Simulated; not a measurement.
# Run report: GeH$_{3}$BrClOF, molecular dynamics (part 1 of 3)

- system: GeH$_{3}$BrClOF
- method: RKS PBE-D4/def2-SVP

It belongs to a series of runs on one base structure; here: dynamics from the highest image of the converged band. Figures and captions count atoms from 1; the log counts them from 0 in places.

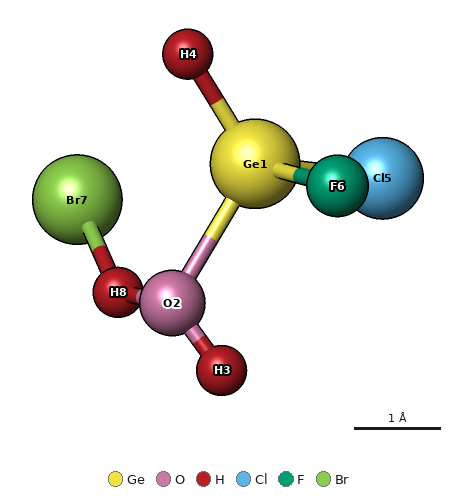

*The structure as given in the input (ball-and-stick view, seen at a tilt; atoms are numbered from 1 in the order of the input). Sticks mark near contacts.*

Input file
```yaml
crystal:
  periodic: [false, false, false]
  atoms:
    - { symbol: Ge, position_ang: [0.063647, 0.12933, -0.034918] }
    - { symbol: O, position_ang: [-0.010164, 0.071304, 1.874034] }
    - { symbol: H, position_ang: [-0.913098, -0.086606, 2.226718] }
    - { symbol: H, position_ang: [1.454781, -0.041247, -0.647882] }
    - { symbol: Cl, position_ang: [-1.441903, 1.415306, -0.860475] }
    - { symbol: F, position_ang: [-0.705768, -1.444462, -0.198296] }
    - { symbol: Br, position_ang: [1.309838, 2.458253, 1.241656] }
    - { symbol: H, position_ang: [0.463567, 1.158823, 2.013962] }
basis:
  gaussian: { orbitals: def2-SVP }
hamiltonian:
  xc: pbe
  dispersion: d4
md:
  timestep: 0.5
  n_steps: 200
  ensemble: nve
  temperature: 300.0
  initial_velocities: maxwell_boltzmann
  seed: 7076
```

Machine: 4 threads of Intel Xeon @ 2.50GHz (Skylake/Cascade Lake), 12 GiB of memory available, shared host.

Command:
```bash
dft run input.yaml --threads 4 --pin off --max-ram 5120MiB --backend cpu --events-out ev --progress --plain --runs-dir out
```

The program's output
```
Engine: dft, x86_64-unknown-linux-gnu
Functional definition: PBE
  parameter kappa = 0.804
  parameter beta = 0.06672455060314922
  exchange = pbe_x(kappa = kappa, mu = beta*pi^2/3)
  correlation = pbe_c(beta = beta)
1356 factors; their error is unknown
mean field evaluation 1: about -143844.6068 eV, gradient 6.0e1 eV
mean field evaluation 2: about -143816.5872 eV, gradient 1.4e2 eV
mean field evaluation 4: about -143850.2591 eV, gradient 8.8e0 eV
mean field evaluation 8: about -143850.4250 eV, gradient 2.6e-1 eV
mean field evaluation 16: about -143850.3126 eV, gradient 1.8e-4 eV
mean field -143850.31263021 eV, -5286.4014839162 hartree, gradient 3.5e-5 eV, S^2 0.000000; 0 other end points of the search recorded, 0 dependent functions left out
the calculation of the forces begins
reference -143850.31266206 eV, -5286.4014850868 hartree; 52, 52 occupied and 73, 73 virtual orbitals, 1356 factors
md step     0: t =     0.00 fs  T =   300.0 K  F+E_penalty+E_count = -143850.53683164 eV  E_kin = 0.232668 eV  conserved = -143850.30416364 eV  (27 SCF iters)
these checks for a lower state are left out or cut short: starts, cluster_reference, orbital_swaps, neighbouring_geometries, increment
1356 factors; their error is unknown
mean field -143850.31061337 eV, -5286.4014097989 hartree, gradient 1.9e-5 eV, S^2 0.000000; 0 other end points of the search recorded, 0 dependent functions left out
the calculation of the forces begins
reference -143850.31064523 eV, -5286.4014109697 hartree; 52, 52 occupied and 73, 73 virtual orbitals, 1356 factors
md step     1: t =     0.50 fs  T =   297.6 K  F+E_penalty+E_count = -143850.53492114 eV  E_kin = 0.230828 eV  conserved = -143850.30409343 eV  (29 SCF iters)
[... from here on the SCF iterations and repeated set-up lines of each step are left out, up to the last step ...]
md step     2: t =     1.00 fs  T =   290.6 K  F+E_penalty+E_count = -143850.52933360 eV  E_kin = 0.225377 eV  conserved = -143850.30395656 eV  (29 SCF iters)
md step     3: t =     1.50 fs  T =   281.4 K  F+E_penalty+E_count = -143850.52208838 eV  E_kin = 0.218267 eV  conserved = -143850.30382111 eV  (29 SCF iters)
md step     4: t =     2.00 fs  T =   272.6 K  F+E_penalty+E_count = -143850.51520339 eV  E_kin = 0.211444 eV  conserved = -143850.30375977 eV  (29 SCF iters)
md step     5: t =     2.50 fs  T =   265.4 K  F+E_penalty+E_count = -143850.50962146 eV  E_kin = 0.205822 eV  conserved = -143850.30379917 eV  (29 SCF iters)
md step     6: t =     3.00 fs  T =   259.1 K  F+E_penalty+E_count = -143850.50481103 eV  E_kin = 0.200909 eV  conserved = -143850.30390172 eV  (29 SCF iters)
md step     7: t =     3.50 fs  T =   251.8 K  F+E_penalty+E_count = -143850.49930936 eV  E_kin = 0.195315 eV  conserved = -143850.30399478 eV  (29 SCF iters)
md step     8: t =     4.00 fs  T =   242.1 K  F+E_penalty+E_count = -143850.49179201 eV  E_kin = 0.187772 eV  conserved = -143850.30402030 eV  (29 SCF iters)
md step     9: t =     4.50 fs  T =   229.5 K  F+E_penalty+E_count = -143850.48194626 eV  E_kin = 0.177982 eV  conserved = -143850.30396447 eV  (29 SCF iters)
md step    10: t =     5.00 fs  T =   215.1 K  F+E_penalty+E_count = -143850.47069621 eV  E_kin = 0.166842 eV  conserved = -143850.30385394 eV  (29 SCF iters)
md step    11: t =     5.50 fs  T =   201.2 K  F+E_penalty+E_count = -143850.45980869 eV  E_kin = 0.156075 eV  conserved = -143850.30373378 eV  (29 SCF iters)
md step    12: t =     6.00 fs  T =   190.2 K  F+E_penalty+E_count = -143850.45119630 eV  E_kin = 0.147550 eV  conserved = -143850.30364629 eV  (29 SCF iters)
md step    13: t =     6.50 fs  T =   183.9 K  F+E_penalty+E_count = -143850.44624682 eV  E_kin = 0.142627 eV  conserved = -143850.30362031 eV  (30 SCF iters)
md step    14: t =     7.00 fs  T =   182.7 K  F+E_penalty+E_count = -143850.44537578 eV  E_kin = 0.141712 eV  conserved = -143850.30366344 eV  (30 SCF iters)
md step    15: t =     7.50 fs  T =   185.8 K  F+E_penalty+E_count = -143850.44789715 eV  E_kin = 0.144133 eV  conserved = -143850.30376370 eV  (29 SCF iters)
md step    16: t =     8.00 fs  T =   191.3 K  F+E_penalty+E_count = -143850.45222260 eV  E_kin = 0.148332 eV  conserved = -143850.30389017 eV  (30 SCF iters)
md step    17: t =     8.50 fs  T =   196.5 K  F+E_penalty+E_count = -143850.45636904 eV  E_kin = 0.152372 eV  conserved = -143850.30399720 eV  (29 SCF iters)
md step    18: t =     9.00 fs  T =   199.4 K  F+E_penalty+E_count = -143850.45868282 eV  E_kin = 0.154645 eV  conserved = -143850.30403829 eV  (28 SCF iters)
md step    19: t =     9.50 fs  T =   199.3 K  F+E_penalty+E_count = -143850.45855754 eV  E_kin = 0.154569 eV  conserved = -143850.30398830 eV  (29 SCF iters)
md step    20: t =    10.00 fs  T =   197.2 K  F+E_penalty+E_count = -143850.45679531 eV  E_kin = 0.152929 eV  conserved = -143850.30386644 eV  (29 SCF iters)
md step    21: t =    10.50 fs  T =   195.4 K  F+E_penalty+E_count = -143850.45528019 eV  E_kin = 0.151541 eV  conserved = -143850.30373934 eV  (30 SCF iters)
md step    22: t =    11.00 fs  T =   196.3 K  F+E_penalty+E_count = -143850.45595254 eV  E_kin = 0.152266 eV  conserved = -143850.30368675 eV  (29 SCF iters)
md step    23: t =    11.50 fs  T =   201.0 K  F+E_penalty+E_count = -143850.45960288 eV  E_kin = 0.155854 eV  conserved = -143850.30374878 eV  (30 SCF iters)
md step    24: t =    12.00 fs  T =   208.1 K  F+E_penalty+E_count = -143850.46527614 eV  E_kin = 0.161381 eV  conserved = -143850.30389489 eV  (29 SCF iters)
md step    25: t =    12.50 fs  T =   214.9 K  F+E_penalty+E_count = -143850.47072742 eV  E_kin = 0.166681 eV  conserved = -143850.30404623 eV  (29 SCF iters)
md step    26: t =    13.00 fs  T =   218.5 K  F+E_penalty+E_count = -143850.47360763 eV  E_kin = 0.169478 eV  conserved = -143850.30412925 eV  (30 SCF iters)
md step    27: t =    13.50 fs  T =   217.2 K  F+E_penalty+E_count = -143850.47259228 eV  E_kin = 0.168477 eV  conserved = -143850.30411518 eV  (30 SCF iters)
md step    28: t =    14.00 fs  T =   211.2 K  F+E_penalty+E_count = -143850.46785135 eV  E_kin = 0.163828 eV  conserved = -143850.30402312 eV  (29 SCF iters)
md step    29: t =    14.50 fs  T =   202.3 K  F+E_penalty+E_count = -143850.46078494 eV  E_kin = 0.156886 eV  conserved = -143850.30389888 eV  (29 SCF iters)
md step    30: t =    15.00 fs  T =   192.8 K  F+E_penalty+E_count = -143850.45332809 eV  E_kin = 0.149539 eV  conserved = -143850.30378923 eV  (30 SCF iters)
md step    31: t =    15.50 fs  T =   185.0 K  F+E_penalty+E_count = -143850.44720221 eV  E_kin = 0.143473 eV  conserved = -143850.30372890 eV  (29 SCF iters)
md step    32: t =    16.00 fs  T =   180.0 K  F+E_penalty+E_count = -143850.44335598 eV  E_kin = 0.139623 eV  conserved = -143850.30373339 eV  (29 SCF iters)
md step    33: t =    16.50 fs  T =   177.8 K  F+E_penalty+E_count = -143850.44171191 eV  E_kin = 0.137914 eV  conserved = -143850.30379766 eV  (29 SCF iters)
md step    34: t =    17.00 fs  T =   177.1 K  F+E_penalty+E_count = -143850.44124804 eV  E_kin = 0.137351 eV  conserved = -143850.30389749 eV  (29 SCF iters)
md step    35: t =    17.50 fs  T =   175.9 K  F+E_penalty+E_count = -143850.44040018 eV  E_kin = 0.136408 eV  conserved = -143850.30399172 eV  (29 SCF iters)
md step    36: t =    18.00 fs  T =   172.4 K  F+E_penalty+E_count = -143850.43771926 eV  E_kin = 0.133686 eV  conserved = -143850.30403288 eV  (29 SCF iters)
md step    37: t =    18.50 fs  T =   165.8 K  F+E_penalty+E_count = -143850.43260396 eV  E_kin = 0.128616 eV  conserved = -143850.30398830 eV  (29 SCF iters)
md step    38: t =    19.00 fs  T =   157.2 K  F+E_penalty+E_count = -143850.42578701 eV  E_kin = 0.121923 eV  conserved = -143850.30386354 eV  (29 SCF iters)
md step    39: t =    19.50 fs  T =   148.9 K  F+E_penalty+E_count = -143850.41921885 eV  E_kin = 0.115506 eV  conserved = -143850.30371296 eV  (29 SCF iters)
md step    40: t =    20.00 fs  T =   143.9 K  F+E_penalty+E_count = -143850.41521725 eV  E_kin = 0.111600 eV  conserved = -143850.30361763 eV  (29 SCF iters)
md step    41: t =    20.50 fs  T =   143.9 K  F+E_penalty+E_count = -143850.41524081 eV  E_kin = 0.111607 eV  conserved = -143850.30363352 eV  (29 SCF iters)
md step    42: t =    21.00 fs  T =   148.7 K  F+E_penalty+E_count = -143850.41904499 eV  E_kin = 0.115293 eV  conserved = -143850.30375210 eV  (29 SCF iters)
md step    43: t =    21.50 fs  T =   155.9 K  F+E_penalty+E_count = -143850.42480982 eV  E_kin = 0.120904 eV  conserved = -143850.30390594 eV  (29 SCF iters)
md step    44: t =    22.00 fs  T =   162.6 K  F+E_penalty+E_count = -143850.43014998 eV  E_kin = 0.126134 eV  conserved = -143850.30401646 eV  (29 SCF iters)
md step    45: t =    22.50 fs  T =   166.7 K  F+E_penalty+E_count = -143850.43331328 eV  E_kin = 0.129273 eV  conserved = -143850.30404011 eV  (29 SCF iters)
md step    46: t =    23.00 fs  T =   167.5 K  F+E_penalty+E_count = -143850.43387353 eV  E_kin = 0.129892 eV  conserved = -143850.30398176 eV  (29 SCF iters)
md step    47: t =    23.50 fs  T =   166.1 K  F+E_penalty+E_count = -143850.43268744 eV  E_kin = 0.128808 eV  conserved = -143850.30387912 eV  (29 SCF iters)
md step    48: t =    24.00 fs  T =   164.5 K  F+E_penalty+E_count = -143850.43132765 eV  E_kin = 0.127548 eV  conserved = -143850.30377929 eV  (29 SCF iters)
md step    49: t =    24.50 fs  T =   164.6 K  F+E_penalty+E_count = -143850.43135281 eV  E_kin = 0.127633 eV  conserved = -143850.30371982 eV  (29 SCF iters)
md step    50: t =    25.00 fs  T =   167.6 K  F+E_penalty+E_count = -143850.43370280 eV  E_kin = 0.129981 eV  conserved = -143850.30372145 eV  (29 SCF iters)
md step    51: t =    25.50 fs  T =   173.5 K  F+E_penalty+E_count = -143850.43836083 eV  E_kin = 0.134576 eV  conserved = -143850.30378529 eV  (29 SCF iters)
md step    52: t =    26.00 fs  T =   181.1 K  F+E_penalty+E_count = -143850.44433387 eV  E_kin = 0.140442 eV  conserved = -143850.30389236 eV  (29 SCF iters)
md step    53: t =    26.50 fs  T =   188.2 K  F+E_penalty+E_count = -143850.44995698 eV  E_kin = 0.145949 eV  conserved = -143850.30400840 eV  (29 SCF iters)
md step    54: t =    27.00 fs  T =   192.6 K  F+E_penalty+E_count = -143850.45346831 eV  E_kin = 0.149382 eV  conserved = -143850.30408600 eV  (29 SCF iters)
md step    55: t =    27.50 fs  T =   193.0 K  F+E_penalty+E_count = -143850.45374061 eV  E_kin = 0.149656 eV  conserved = -143850.30408499 eV  (29 SCF iters)
md step    56: t =    28.00 fs  T =   189.4 K  F+E_penalty+E_count = -143850.45088821 eV  E_kin = 0.146893 eV  conserved = -143850.30399503 eV  (29 SCF iters)
md step    57: t =    28.50 fs  T =   183.8 K  F+E_penalty+E_count = -143850.44639541 eV  E_kin = 0.142543 eV  conserved = -143850.30385271 eV  (29 SCF iters)
md step    58: t =    29.00 fs  T =   179.0 K  F+E_penalty+E_count = -143850.44252435 eV  E_kin = 0.138791 eV  conserved = -143850.30373307 eV  (29 SCF iters)
md step    59: t =    29.50 fs  T =   177.2 K  F+E_penalty+E_count = -143850.44116464 eV  E_kin = 0.137458 eV  conserved = -143850.30370657 eV  (29 SCF iters)
md step    60: t =    30.00 fs  T =   179.2 K  F+E_penalty+E_count = -143850.44276854 eV  E_kin = 0.138977 eV  conserved = -143850.30379190 eV  (29 SCF iters)
md step    61: t =    30.50 fs  T =   183.3 K  F+E_penalty+E_count = -143850.44607949 eV  E_kin = 0.142138 eV  conserved = -143850.30394136 eV  (30 SCF iters)
md step    62: t =    31.00 fs  T =   186.7 K  F+E_penalty+E_count = -143850.44885104 eV  E_kin = 0.144776 eV  conserved = -143850.30407520 eV  (29 SCF iters)
md step    63: t =    31.50 fs  T =   186.9 K  F+E_penalty+E_count = -143850.44905814 eV  E_kin = 0.144926 eV  conserved = -143850.30413175 eV  (29 SCF iters)
md step    64: t =    32.00 fs  T =   182.8 K  F+E_penalty+E_count = -143850.44586362 eV  E_kin = 0.141771 eV  conserved = -143850.30409274 eV  (29 SCF iters)
md step    65: t =    32.50 fs  T =   175.3 K  F+E_penalty+E_count = -143850.43992519 eV  E_kin = 0.135946 eV  conserved = -143850.30397939 eV  (29 SCF iters)
md step    66: t =    33.00 fs  T =   166.7 K  F+E_penalty+E_count = -143850.43308537 eV  E_kin = 0.129253 eV  conserved = -143850.30383265 eV  (29 SCF iters)
md step    67: t =    33.50 fs  T =   159.9 K  F+E_penalty+E_count = -143850.42773031 eV  E_kin = 0.124035 eV  conserved = -143850.30369575 eV  (29 SCF iters)
md step    68: t =    34.00 fs  T =   157.9 K  F+E_penalty+E_count = -143850.42608514 eV  E_kin = 0.122479 eV  conserved = -143850.30360629 eV  (29 SCF iters)
md step    69: t =    34.50 fs  T =   162.5 K  F+E_penalty+E_count = -143850.42959687 eV  E_kin = 0.126005 eV  conserved = -143850.30359176 eV  (29 SCF iters)
md step    70: t =    35.00 fs  T =   173.9 K  F+E_penalty+E_count = -143850.43849583 eV  E_kin = 0.134833 eV  conserved = -143850.30366326 eV  (29 SCF iters)
md step    71: t =    35.50 fs  T =   190.6 K  F+E_penalty+E_count = -143850.45163647 eV  E_kin = 0.147829 eV  conserved = -143850.30380757 eV  (30 SCF iters)
md step    72: t =    36.00 fs  T =   209.8 K  F+E_penalty+E_count = -143850.46673064 eV  E_kin = 0.162748 eV  conserved = -143850.30398259 eV  (29 SCF iters)
md step    73: t =    36.50 fs  T =   228.1 K  F+E_penalty+E_count = -143850.48101677 eV  E_kin = 0.176890 eV  conserved = -143850.30412725 eV  (30 SCF iters)
md step    74: t =    37.00 fs  T =   242.4 K  F+E_penalty+E_count = -143850.49220776 eV  E_kin = 0.188022 eV  conserved = -143850.30418558 eV  (30 SCF iters)
md step    75: t =    37.50 fs  T =   251.7 K  F+E_penalty+E_count = -143850.49932917 eV  E_kin = 0.195189 eV  conserved = -143850.30414000 eV  (30 SCF iters)
md step    76: t =    38.00 fs  T =   256.5 K  F+E_penalty+E_count = -143850.50295874 eV  E_kin = 0.198927 eV  conserved = -143850.30403175 eV  (30 SCF iters)
md step    77: t =    38.50 fs  T =   258.7 K  F+E_penalty+E_count = -143850.50460836 eV  E_kin = 0.200669 eV  conserved = -143850.30393921 eV  (29 SCF iters)
md step    78: t =    39.00 fs  T =   260.0 K  F+E_penalty+E_count = -143850.50555902 eV  E_kin = 0.201632 eV  conserved = -143850.30392674 eV  (29 SCF iters)
md step    79: t =    39.50 fs  T =   260.4 K  F+E_penalty+E_count = -143850.50592143 eV  E_kin = 0.201925 eV  conserved = -143850.30399689 eV  (29 SCF iters)
md step    80: t =    40.00 fs  T =   258.5 K  F+E_penalty+E_count = -143850.50460282 eV  E_kin = 0.200511 eV  conserved = -143850.30409167 eV  (29 SCF iters)
md step    81: t =    40.50 fs  T =   252.8 K  F+E_penalty+E_count = -143850.50016475 eV  E_kin = 0.196026 eV  conserved = -143850.30413862 eV  (29 SCF iters)
md step    82: t =    41.00 fs  T =   242.2 K  F+E_penalty+E_count = -143850.49190936 eV  E_kin = 0.187811 eV  conserved = -143850.30409797 eV  (29 SCF iters)
md step    83: t =    41.50 fs  T =   227.6 K  F+E_penalty+E_count = -143850.48049051 eV  E_kin = 0.176512 eV  conserved = -143850.30397828 eV  (29 SCF iters)
md step    84: t =    42.00 fs  T =   211.4 K  F+E_penalty+E_count = -143850.46779916 eV  E_kin = 0.163978 eV  conserved = -143850.30382067 eV  (29 SCF iters)
md step    85: t =    42.50 fs  T =   196.8 K  F+E_penalty+E_count = -143850.45633159 eV  E_kin = 0.152656 eV  conserved = -143850.30367518 eV  (29 SCF iters)
md step    86: t =    43.00 fs  T =   186.7 K  F+E_penalty+E_count = -143850.44840428 eV  E_kin = 0.144823 eV  conserved = -143850.30358178 eV  (29 SCF iters)
md step    87: t =    43.50 fs  T =   183.0 K  F+E_penalty+E_count = -143850.44550663 eV  E_kin = 0.141944 eV  conserved = -143850.30356310 eV  (29 SCF iters)
md step    88: t =    44.00 fs  T =   186.1 K  F+E_penalty+E_count = -143850.44793250 eV  E_kin = 0.144311 eV  conserved = -143850.30362184 eV  (30 SCF iters)
md step    89: t =    44.50 fs  T =   194.7 K  F+E_penalty+E_count = -143850.45473926 eV  E_kin = 0.150998 eV  conserved = -143850.30374081 eV  (29 SCF iters)
md step    90: t =    45.00 fs  T =   206.5 K  F+E_penalty+E_count = -143850.46403560 eV  E_kin = 0.160150 eV  conserved = -143850.30388512 eV  (29 SCF iters)
md step    91: t =    45.50 fs  T =   218.6 K  F+E_penalty+E_count = -143850.47355755 eV  E_kin = 0.169550 eV  conserved = -143850.30400792 eV  (29 SCF iters)
md step    92: t =    46.00 fs  T =   228.7 K  F+E_penalty+E_count = -143850.48141078 eV  E_kin = 0.177343 eV  conserved = -143850.30406828 eV  (29 SCF iters)
md step    93: t =    46.50 fs  T =   235.5 K  F+E_penalty+E_count = -143850.48670935 eV  E_kin = 0.182656 eV  conserved = -143850.30405353 eV  (29 SCF iters)
md step    94: t =    47.00 fs  T =   239.5 K  F+E_penalty+E_count = -143850.48975836 eV  E_kin = 0.185763 eV  conserved = -143850.30399558 eV  (29 SCF iters)
md step    95: t =    47.50 fs  T =   241.9 K  F+E_penalty+E_count = -143850.49155938 eV  E_kin = 0.187603 eV  conserved = -143850.30395688 eV  (29 SCF iters)
md step    96: t =    48.00 fs  T =   243.6 K  F+E_penalty+E_count = -143850.49287261 eV  E_kin = 0.188891 eV  conserved = -143850.30398188 eV  (30 SCF iters)
md step    97: t =    48.50 fs  T =   244.3 K  F+E_penalty+E_count = -143850.49355227 eV  E_kin = 0.189502 eV  conserved = -143850.30405014 eV  (29 SCF iters)
md step    98: t =    49.00 fs  T =   243.3 K  F+E_penalty+E_count = -143850.49281799 eV  E_kin = 0.188732 eV  conserved = -143850.30408638 eV  (28 SCF iters)
md step    99: t =    49.50 fs  T =   240.2 K  F+E_penalty+E_count = -143850.49032466 eV  E_kin = 0.186297 eV  conserved = -143850.30402758 eV  (29 SCF iters)
md step   100: t =    50.00 fs  T =   236.2 K  F+E_penalty+E_count = -143850.48705027 eV  E_kin = 0.183160 eV  conserved = -143850.30389025 eV  (28 SCF iters)
md step   101: t =    50.50 fs  T =   233.7 K  F+E_penalty+E_count = -143850.48504834 eV  E_kin = 0.181280 eV  conserved = -143850.30376848 eV  (30 SCF iters)
md step   102: t =    51.00 fs  T =   235.1 K  F+E_penalty+E_count = -143850.48611844 eV  E_kin = 0.182364 eV  conserved = -143850.30375405 eV  (29 SCF iters)
md step   103: t =    51.50 fs  T =   240.6 K  F+E_penalty+E_count = -143850.49048242 eV  E_kin = 0.186619 eV  conserved = -143850.30386314 eV  (28 SCF iters)
md step   104: t =    52.00 fs  T =   248.2 K  F+E_penalty+E_count = -143850.49651986 eV  E_kin = 0.192486 eV  conserved = -143850.30403386 eV  (27 SCF iters)
md step   105: t =    52.50 fs  T =   254.6 K  F+E_penalty+E_count = -143850.50164107 eV  E_kin = 0.197458 eV  conserved = -143850.30418279 eV  (27 SCF iters)
md step   106: t =    53.00 fs  T =   256.9 K  F+E_penalty+E_count = -143850.50351407 eV  E_kin = 0.199255 eV  conserved = -143850.30425926 eV  (28 SCF iters)
md step   107: t =    53.50 fs  T =   253.5 K  F+E_penalty+E_count = -143850.50086023 eV  E_kin = 0.196604 eV  conserved = -143850.30425585 eV  (29 SCF iters)
```

Run time: the PBE-D4/def2-SVP dynamics run behind this (8 atoms in its input) needed 5.9 min of wall time on 4 threads of Intel Xeon Platinum 8259CL (Skylake/Cascade Lake). The machine was shared with other jobs. The program was a development build.
